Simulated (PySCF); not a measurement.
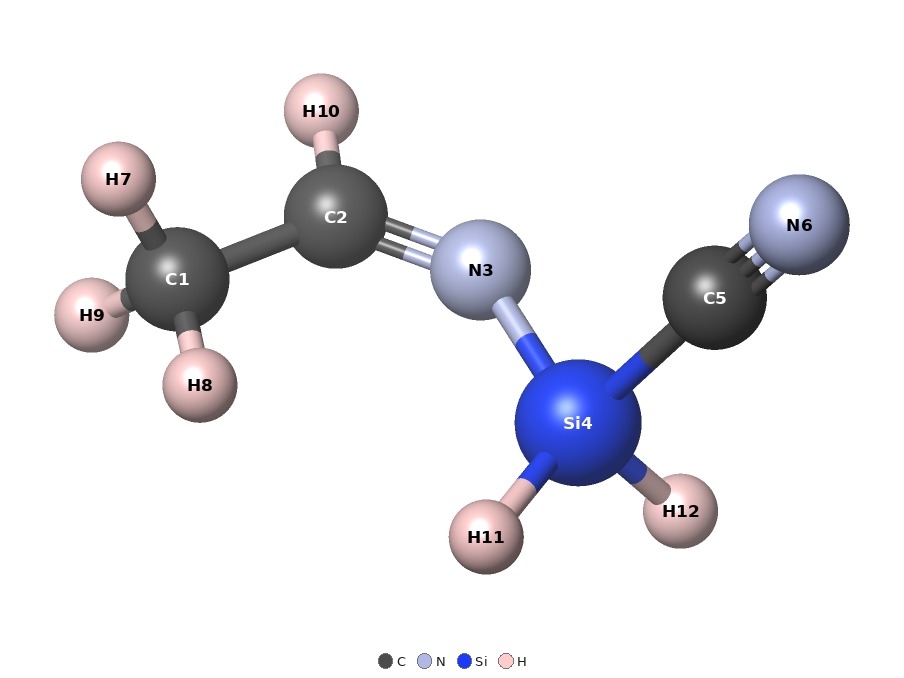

Computed geometry: GFN2-xTB optimisation. No frequency run is at hand to confirm it as a minimum. Properties computed with B3LYP/pcJ-1 indirect spin-spin coupling, non-relativistic, gas phase (PySCF 2.14.0). Isotopes: 13C, 1H, 15N, 29Si.

Give the spin–spin coupling constants of these pairs, with the number of bonds between them: Si4/H11, C5/N6, C1/N3, C2/Si4, N3/H11, N3/C5, Si4/N6, N3/H9, Si4/H10, N6/H11, N6/H12.

| pair | bonds apart | J (Hz) |
| --- | --- | --- |
| Si4, H11 | 1 | −230.2 |
| C5, N6 | 1 | −16.5 |
| C1, N3 | 2 | 3.2 |
| C2, Si4 | 2 | −0.6 |
| N3, H11 | 2 | −0.6 |
| N3, C5 | 2 | −5.3 |
| Si4, N6 | 2 | −1.5 |
| N3, H9 | 3 | −2.5 |
| Si4, H10 | 3 | −23.3 |
| N6, H11 | 3 | −1.0 |
| N6, H12 | 3 | −1.0 |

The geometry is semi-empirical. Around Si such bond lengths and angles can be off by a tenth of an ångström or more and by several degrees, and values that hang on the shape move with them.

Timing: the B3LYP/pcJ-1 indirect spin-spin coupling run behind this (12 atoms in its input) needed 71 s of wall time on one thread of Arm Neoverse N1, with a peak memory of 0.95 GiB. The host was shared with other jobs, which can slow a run.
